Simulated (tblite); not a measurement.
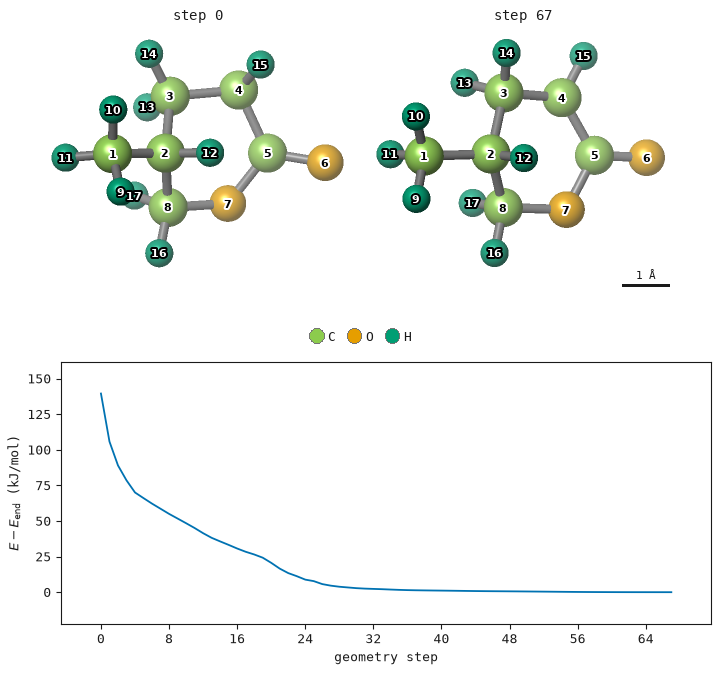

First and last geometry of a relaxation of C₆H₉O₂ (multiplicity 2), with the history of the run. The picture is a ball-and-stick view, seen at a tilt.

Theory: GFN2-xTB geometry optimisation, gas phase (tblite 0.8.0). 

**Read the history and describe the run.**

It converged. The atom that moves furthest after the best rigid fit is H15 (1.35 Å). By element the largest moves are H 1.35 Å, O 0.76 Å, C 0.44 Å. Some distances before and after: C4–C5 1.489 → 1.431 Å, C4–H15 1.132 → 1.078 Å, C1–C2 1.471 → 1.523 Å, C1–H9 1.126 → 1.087 Å. Among the angles between lasting bonds that change: C3–C4–H15 106.1° → 119.9°, C3–C4–C5 110.0° → 123.6°, O7–C8–H16 113.3° → 105.2°. The energy falls by 139.5 kJ/mol in 67 geometry steps.

Timing: the GFN2-xTB geometry optimisation behind this (17 atoms in its input) took 0.4 s of wall time on one thread of Arm Neoverse V1, with a peak memory of 0.18 GiB. The host was shared with other jobs.
